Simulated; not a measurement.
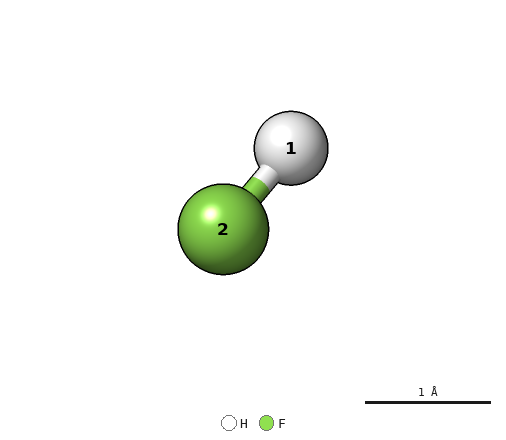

Atoms carry their numbers in the input. The geometry was computed by an optimisation with PBE0-D4/def2-TZVP.

Give the bond lengths.

```tsv
bond	length (Å)
H1–F2	0.920
```

Cost: the PBE0-D4/def2-TZVP relaxation behind this (2 atoms in its input) needed 0.5 s on 4 threads of Arm Neoverse V2. The host was shared with other jobs. The program was a development build.
